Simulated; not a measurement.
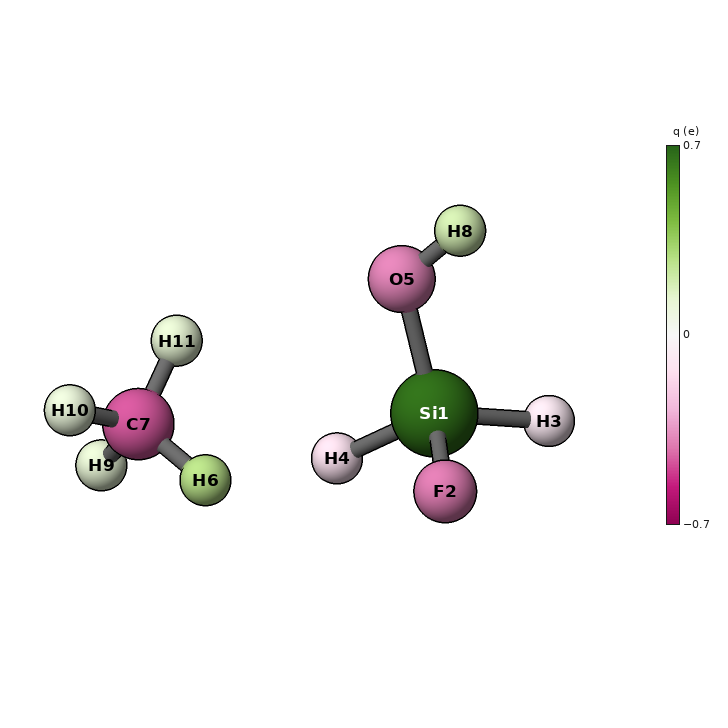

Atoms are coloured by their Mulliken charges. The geometry was computed by an optimisation with PBE0-D4/def2-TZVP. No frequency run is at hand to confirm it as a minimum. Method: RKS PBE0-D4/def2-SVP.

**Which atom carries the highest charge (most positive or least negative)?**

Si1 (0.65 e).

**And the lowest?**

C7 (−0.46 e).

Give the Mulliken charges atom by atom.

```json
{"atom": "Si1", "value (e)": "0.65"}
{"atom": "F2", "value (e)": "−0.40"}
{"atom": "H3", "value (e)": "−0.08"}
{"atom": "H4", "value (e)": "−0.13"}
{"atom": "O5", "value (e)": "−0.38"}
{"atom": "H6", "value (e)": "0.27"}
{"atom": "C7", "value (e)": "−0.46"}
{"atom": "H8", "value (e)": "0.19"}
{"atom": "H9", "value (e)": "0.12"}
{"atom": "H10", "value (e)": "0.10"}
{"atom": "H11", "value (e)": "0.12"}
```

Mulliken values depend strongly on the basis set and can even reverse the polarity of a bond.

Run time: the run behind this (11 atoms in its input) took 6.2 min (wall time) on 4 threads of AMD EPYC. The command was `dft run in.yaml --threads 4 --pin off --events-out ev --progress --plain --max-ram 9574MiB`. The host was shared with other jobs. The program was a development build.
